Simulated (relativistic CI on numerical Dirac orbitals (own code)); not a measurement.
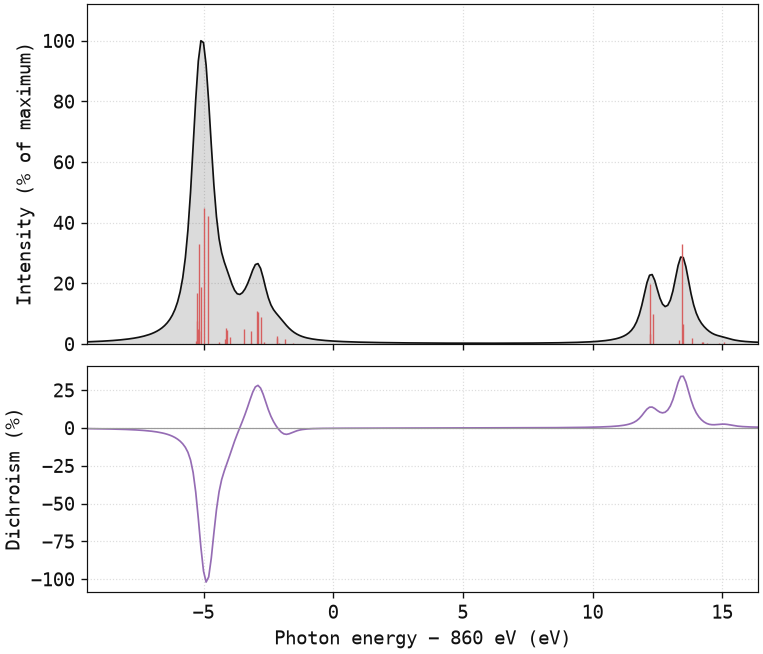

L₂,₃ X-ray absorption of Ni III (Ni²⁺), [Ar] 3d⁸, in a field of D3d symmetry with 10Dq = 10,600, Dσ = −880, Dτ = −340 cm⁻¹. Sticks are the strongest transitions, on a scale of their own. Multiplet model: relativistic Dirac–Coulomb–Breit theory, one configuration a step, Slater integrals scaled by 0.8, 300 K, Voigt broadening (Lorentzian 0.6 eV, Gaussian 0.3 eV full widths), computed with a radial Dirac CI code. Dichroism is for the ground state at zero temperature, magnetised by an exchange field of 10 meV on Sz.

### Give the peaks, the centroid and the ground-state spin.

The main maxima lie at 854.9 eV (100), 857.1 eV (27), 872.3 eV (23) and 873.4 eV (29), heights in % of the largest; the centroid is at 859.8 eV. The lower edge holds 0.75 of the intensity (branching ratio, edges parted at 865 eV), and the core spin-orbit splitting of the orbitals is 18.1 eV. The ground state has S = 1.00. The circular dichroism (Δm = −1 less Δm = +1) is largest at 855.1 eV, −102 % of the isotropic maximum; its integrals over the lower and upper edge are −0.132 and 0.075 of the sum over the three polarisations. The magnetised ground state has ⟨Lz⟩ = −0.22 and ⟨Sz⟩ = −0.99.

Note: free-ion energies, so absolute edge positions are off by a few eV from solids.
